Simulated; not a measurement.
# C4H10Zn: frequency calculation

C4H10Zn, computed with HF/3-21G, RHF.

The geometry was optimised with HF/3-21G. Figures and captions count atoms from 1; the log counts them from 0 in places.

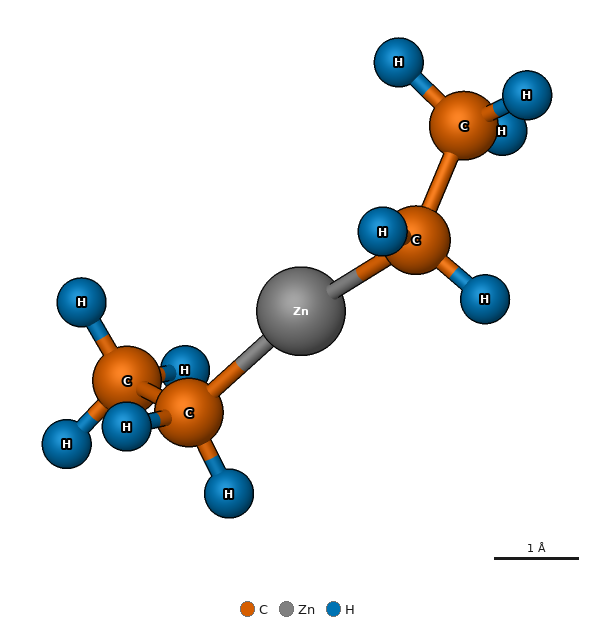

*The structure as given in the input (ball-and-stick view, seen at a tilt). Sticks mark near contacts.*

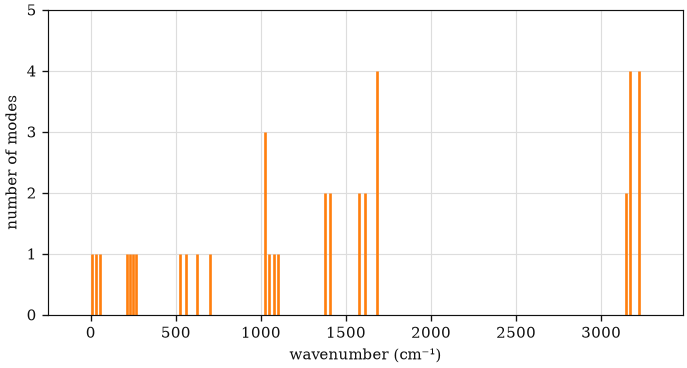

*Harmonic vibrational wavenumbers from the force constants; neighbouring modes closer than 15 cm⁻¹ are counted in one stick.*

39 modes from 7 to 3226 cm⁻¹, none imaginary.

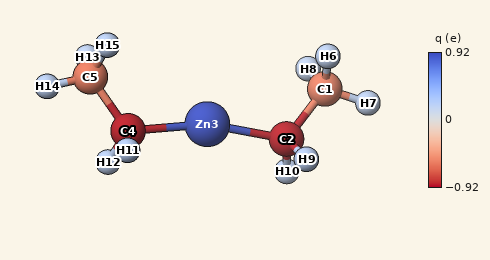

*Mulliken charges, as the colour of each atom (ball-and-stick view, seen at a tilt; atoms are numbered from 1 in the order of the input).*

By element: C −0.87 to −0.57, Zn +0.88 and H +0.19 to +0.21 e.

The input that produced these results follows, with the program's output.

Input:
```yaml
crystal:
  periodic: [false, false, false]
  atoms:
    - symbol: C
      position_ang: [0.336527, 2.090279, 2.004961]
    - symbol: C
      position_ang: [0.967073, 0.727185, 1.631421]
    - symbol: Zn
      position_ang: [0.274183, -0.251889, 0.101580]
    - symbol: C
      position_ang: [-0.055831, -1.565539, -1.292877]
    - symbol: C
      position_ang: [-1.184754, -1.309823, -2.320150]
    - symbol: H
      position_ang: [-0.720019, 1.988179, 2.233275]
    - symbol: H
      position_ang: [0.814096, 2.531154, 2.875774]
    - symbol: H
      position_ang: [0.426315, 2.803905, 1.191623]
    - symbol: H
      position_ang: [0.901500, 0.068252, 2.497601]
    - symbol: H
      position_ang: [2.034873, 0.874776, 1.467717]
    - symbol: H
      position_ang: [-0.245988, -2.520644, -0.802564]
    - symbol: H
      position_ang: [0.878867, -1.706911, -1.836110]
    - symbol: H
      position_ang: [-1.012467, -0.394162, -2.877575]
    - symbol: H
      position_ang: [-1.264165, -2.117701, -3.042497]
    - symbol: H
      position_ang: [-2.150211, -1.217069, -1.832160]
basis:
  gaussian:
    orbitals: 3-21G.json
magnetization:
  spin_polarized: false
hamiltonian:
  xc: hf
phonons:
  temperatures: {t_min: 298.15, t_max: 298.15, t_step: 1}
```

Launch command:
```bash
dft run input.yaml --threads 1 --pin off --max-ram 3480MiB --events-out events.jsonl --progress --plain --runs-dir runs
```

Log:
```
Functional definition: HF
  name "HF"
  exchange = exact_x
  correlation = 0
1039 factors; integrals over basis functions are off by at most 5.3e-4 eV
mean field evaluation 1: about -52394.8193 eV, gradient 3.1e1 eV
mean field evaluation 2: about -52395.0815 eV, gradient 3.1e1 eV
mean field evaluation 4: about -52397.4447 eV, gradient 4.0e0 eV
mean field evaluation 8: about -52397.4773 eV, gradient 6.0e-2 eV
mean field -52397.47728105 eV, -1925.5717737928 hartree, gradient 1.9e-5 eV, S^2 0.000000; 0 other end points of the search recorded, 0 dependent functions left out
the calculation of the forces begins
reference -52397.47728105 eV, -1925.5717737928 hartree; 32, 32 occupied and 53, 53 virtual orbitals, 1039 factors
these checks for a lower state are left out or cut short: stability, starts, cluster_reference, orbital_swaps, neighbouring_geometries, increment
1039 factors; integrals over basis functions are off by at most 5.3e-4 eV
mean field evaluation 16: about -52397.4771 eV, gradient 7.0e-4 eV
mean field -52397.47709919 eV, -1925.5717671098 hartree, gradient 1.3e-6 eV, S^2 0.000000; 0 other end points of the search recorded, 0 dependent functions left out
[... from here on the field's lines of each further geometry are left out, up to the last ...]
the calculation of the forces begins
reference -52397.47724140 eV, -1925.5717723357 hartree; 32, 32 occupied and 53, 53 virtual orbitals, 1039 factors
these checks for a lower state are left out or cut short: stability, starts, cluster_reference, orbital_swaps, neighbouring_geometries, increment
1039 factors; integrals over basis functions are off by at most 5.3e-4 eV
mean field -52397.47724190 eV, -1925.5717723541 hartree, gradient 1.3e-6 eV, S^2 0.000000; 0 other end points of the search recorded, 0 dependent functions left out
the calculation of the forces begins
reference -52397.47724190 eV, -1925.5717723541 hartree; 32, 32 occupied and 53, 53 virtual orbitals, 1039 factors
Total energy: -52397.47728105 eV, -1925.5717737928 hartree
Atom 0 at     0.336527     2.090279     2.004961 Å, force     0.000267    -0.000519    -0.000201 eV/Å
Atom 1 at     0.967073     0.727185     1.631421 Å, force    -0.000249    -0.000284    -0.000449 eV/Å
Atom 2 at     0.274183    -0.251889     0.101580 Å, force    -0.000113    -0.000013     0.000049 eV/Å
Atom 3 at    -0.055831    -1.565539    -1.292877 Å, force    -0.000027     0.000331     0.000479 eV/Å
Atom 4 at    -1.184754    -1.309823    -2.320150 Å, force     0.000518    -0.000004     0.000354 eV/Å
Atom 5 at    -0.720019     1.988179     2.233275 Å, force    -0.000338     0.000266     0.000078 eV/Å
Atom 6 at     0.814096     2.531154     2.875774 Å, force    -0.000056     0.000326     0.000189 eV/Å
Atom 7 at     0.426315     2.803905     1.191623 Å, force    -0.000185     0.000450    -0.000084 eV/Å
Atom 8 at     0.901500     0.068252     2.497601 Å, force    -0.000111    -0.000613     0.000093 eV/Å
Atom 9 at     2.034873     0.874776     1.467717 Å, force     0.000488    -0.000163    -0.000349 eV/Å
Atom 10 at    -0.245988    -2.520644    -0.802564 Å, force     0.000083    -0.000195     0.000580 eV/Å
Atom 11 at     0.878867    -1.706911    -1.836110 Å, force     0.000616     0.000117    -0.000016 eV/Å
Atom 12 at    -1.012467    -0.394162    -2.877575 Å, force    -0.000285     0.000251    -0.000329 eV/Å
Atom 13 at    -1.264165    -2.117701    -3.042497 Å, force    -0.000226    -0.000060    -0.000297 eV/Å
Atom 14 at    -2.150211    -1.217069    -1.832160 Å, force    -0.000382     0.000110    -0.000097 eV/Å
Dipole moment:    -0.051314     0.047382    -0.019199 e Å
Vibrations: 7.38 29.91 52.43 209.83 227.67 248.64 266.97 523.99 557.52 621.33 698.21 1024.10 1024.75 1025.70 1047.79 1075.74 1097.60 1368.80 1379.44 1401.41 1405.07 1578.51 1579.72 1609.41 1610.05 1676.40 1677.10 1688.75 1688.90 3144.32 3146.79 3167.12 3167.64 3173.44 3174.70 3215.86 3216.26 3225.62 3226.09 cm⁻¹, zero-point energy 3.735702 eV
```

Results in brief:

- outcome: converged
- total energy: −1925.571774 hartree
- basis functions: 85
- largest force: 0.001 eV/Å
- zero-point energy: 0.137285 hartree
- dipole moment: 0.35 D
- wavenumbers, lowest and highest: 7 and 3226 cm⁻¹
- hardware: 1 thread of Arm Neoverse V2, 24 GiB of memory available, shared host
- wall time: 1.8 min
- peak memory: 0.18 GiB
